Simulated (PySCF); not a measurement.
## Two runs on C$_{2}$H$_{7}$BNP

System: C$_{2}$H$_{7}$BNP.
Method of the first run: GIAO PBE0/6-31G NMR shielding, non-relativistic, gas phase (PySCF 2.14.0).

The geometry comes from this level: PBE0-D3(BJ)/def2-SVP. Text and figures count atoms from 1; the logs count them from 0 in places.

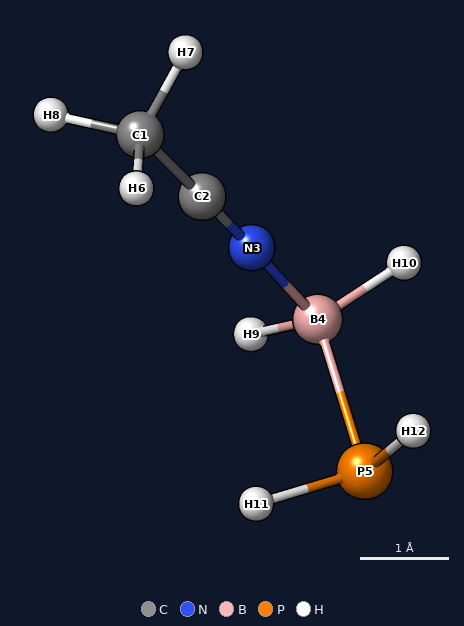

Figure 1. The input geometry (ball-and-stick view, seen at a tilt; atoms are numbered from 1 in the order of the input). Bond lengths as drawn: B–H 1.22 Å, B–N 1.52 Å, B–P 1.98 Å, C–C 1.45 Å, C–H 1.10 Å, C–N 1.15 Å and H–P 1.43 Å.

## Input, the first run
```
{"job": {"kind": "nmr", "xc": "PBE0", "basis": "6-31G", "pop": true}, "charge": 0, "multiplicity": 1}
C      2.372795     0.493050    -0.058316
C      1.041466     0.021946     0.250993
N     -0.028819    -0.339498     0.477106
B     -1.462607    -0.787794     0.727957
P     -2.673288     0.022818    -0.605683
H      2.342253     1.155760    -0.936165
H      2.782135     1.050133     0.797048
H      3.031944    -0.359925    -0.276064
H     -1.474093    -2.004082     0.624151
H     -1.759538    -0.410465     1.850295
H     -1.915182    -0.246982    -1.791400
H     -2.216531     1.378958    -0.528067
```

The first line tells a small driver script what to run in PySCF; the rest is the geometry in Å.

Launched with:
```bash
OMP_NUM_THREADS=1 python <driver script> task.json out
```

Hardware: 1 CPU thread, shared host.

## Output (the first run)
```
coarse grid: 10288 points
cycle   1  E = -500.9143485058  dE =  4.680e-01  |g| = 4.194e-01  |ddm| = 3.209e+00
cycle   2  E = -500.7659740534  dE =  1.484e-01  |g| = 9.012e-01  |ddm| = 1.500e+00
cycle   3  E = -500.9749510194  dE = -2.090e-01  |g| = 1.072e-01  |ddm| = 8.719e-01
cycle   4  E = -500.9778678261  dE = -2.917e-03  |g| = 4.187e-02  |ddm| = 1.589e-01
cycle   5  E = -500.9782474659  dE = -3.796e-04  |g| = 8.512e-03  |ddm| = 4.159e-02
cycle   6  E = -500.9782722524  dE = -2.479e-05  |g| = 1.325e-03  |ddm| = 1.437e-02
cycle   7  E = -500.9782728803  dE = -6.279e-07  |g| = 3.609e-04  |ddm| = 2.790e-03
final grid: 94152 points
cycle   8  E = -500.9304010119  dE = -1.184e-05  |g| = 5.675e-03  |ddm| = 2.074e-02
cycle   9  E = -500.9303998012  dE =  1.211e-06  |g| = 6.041e-03  |ddm| = 1.512e-02
cycle  10  E = -500.9304115100  dE = -1.171e-05  |g| = 8.657e-04  |ddm| = 8.269e-03
cycle  11  E = -500.9304116648  dE = -1.549e-07  |g| = 2.099e-04  |ddm| = 6.923e-04
cycle  12  E = -500.9304116752  dE = -1.039e-08  |g| = 6.482e-05  |ddm| = 2.881e-04
cycle  13  E = -500.9304116766  dE = -1.355e-09  |g| = 9.976e-06  |ddm| = 1.020e-04
cycle  14  E = -500.9304116766  dE = -2.672e-11  |g| = 2.863e-06  |ddm| = 1.556e-05
converged SCF energy = -500.9304116766

GIAO shielding tensors (ppm)
atom      isotropic    diamagn.    paramagn.     s11        s22        s33       span
  0 C      195.589     247.795     -52.206    186.216    187.412    213.139     26.923
  1 C       91.170     275.621    -184.452     13.512     20.290    239.707    226.195
  2 N       59.374     325.718    -266.344    -92.714    -71.754    342.588    435.302
  3 B      143.659     190.918     -47.259    125.880    139.126    165.971     40.092
  4 P      585.235     967.838    -382.603    530.776    607.233    617.696     86.920
  5 H       30.167      28.279       1.889     25.194     28.724     36.584     11.390
  6 H       30.214      27.465       2.750     25.266     28.224     37.153     11.887
  7 H       30.215      27.498       2.717     25.268     28.223     37.153     11.885
  8 H       29.627      28.938       0.689     25.267     30.416     33.199      7.931
  9 H       29.630      28.921       0.710     25.283     30.408     33.200      7.917
 10 H       31.158      31.757      -0.599     27.704     28.622     37.148      9.444
 11 H       31.144      31.741      -0.598     27.686     28.603     37.142      9.456
```

The second run used a changed input.

## The two runs side by side

| quantity | the first run | the second run |
| --- | --- | --- |
| outcome | converged | converged |
| total energy (hartree) | −500.930412 | −495.205707 |
| HOMO (eV) | −5.97 | −3.17 |
| LUMO (eV) | −0.63 | 1.84 |
| dipole moment (D) | 8.79 | 7.04 |
| shielding of C1 (ppm) | 195.6 | 219.7 |
| shielding of C2 (ppm) | 91.2 | 139.2 |
| shielding of N3 (ppm) | 59.4 | 150.8 |
| shielding of P5 (ppm) | 585.2 | 677.2 |
| shielding of H9 (ppm) | 29.6 | 31.2 |
| shielding of H10 (ppm) | 29.6 | 31.2 |
| shielding of H12 (ppm) | 31.1 | 32.7 |
| SCF iterations | 14 | 12 |
| basis functions | 63 | 36 |
| wall time (shared host) | 9.7 s | 4.8 s |

What was changed in the input?

The change (lines with − go, lines with + come):
```diff
-"basis": "6-31G"
+"basis": "STO-3G"
```

The total energy of the second run is 3592.3 kcal/mol higher, which measures the change of settings and not a stability. The HOMO goes from −5.97 to −3.17 eV. The LUMO goes from −0.63 to 1.84 eV. The dipole moment goes from 8.79 to 7.04 D. Of all shieldings, the largest change is that of P5, by +92.0 ppm. The SCF takes 12 iterations against 14. The basis functions go from 63 to 36.

## Output (the second run)
```
coarse grid: 10288 points
cycle   1  E = -495.1423906202  dE =  3.305e-01  |g| = 4.699e-01  |ddm| = 4.288e+00
cycle   2  E = -494.9154168524  dE =  2.270e-01  |g| = 1.011e+00  |ddm| = 1.872e+00
cycle   3  E = -495.2237265418  dE = -3.083e-01  |g| = 3.530e-02  |ddm| = 1.192e+00
cycle   4  E = -495.2241026208  dE = -3.761e-04  |g| = 2.523e-02  |ddm| = 1.104e-01
cycle   5  E = -495.2243284851  dE = -2.259e-04  |g| = 2.682e-03  |ddm| = 4.422e-02
cycle   6  E = -495.2243324613  dE = -3.976e-06  |g| = 8.414e-04  |ddm| = 8.684e-03
final grid: 94152 points
cycle   7  E = -495.2057027479  dE = -4.841e-06  |g| = 3.330e-03  |ddm| = 1.349e-02
cycle   8  E = -495.2057029646  dE = -2.167e-07  |g| = 3.384e-03  |ddm| = 1.225e-02
cycle   9  E = -495.2057071541  dE = -4.190e-06  |g| = 9.152e-04  |ddm| = 5.978e-03
cycle  10  E = -495.2057073658  dE = -2.117e-07  |g| = 1.121e-04  |ddm| = 9.677e-04
cycle  11  E = -495.2057073699  dE = -4.139e-09  |g| = 2.548e-05  |ddm| = 2.192e-04
cycle  12  E = -495.2057073702  dE = -2.634e-10  |g| = 2.601e-06  |ddm| = 4.685e-05
converged SCF energy = -495.2057073702

GIAO shielding tensors (ppm)
atom      isotropic    diamagn.    paramagn.     s11        s22        s33       span
  0 C      219.740     245.251     -25.512    211.922    212.422    234.876     22.954
  1 C      139.222     267.465    -128.243     86.303     91.954    239.409    153.106
  2 N      150.800     325.747    -174.947     56.285     69.306    326.811    270.526
  3 B      144.702     195.733     -51.031    119.000    141.837    173.270     54.270
  4 P      677.208     954.829    -277.620    612.236    706.121    713.268    101.032
  5 H       30.320      29.805       0.515     25.053     28.091     37.816     12.763
  6 H       30.328      28.610       1.718     25.240     27.585     38.158     12.918
  7 H       30.328      28.657       1.672     25.240     27.585     38.159     12.919
  8 H       31.235      31.043       0.192     27.332     31.097     35.278      7.947
  9 H       31.238      30.976       0.262     27.339     31.092     35.282      7.943
 10 H       32.725      33.970      -1.245     28.868     30.130     39.178     10.310
 11 H       32.719      33.884      -1.165     28.865     30.108     39.183     10.318
```

Hardware used for the timed runs behind this: one thread of Arm Neoverse N1. The machines were shared with other jobs.
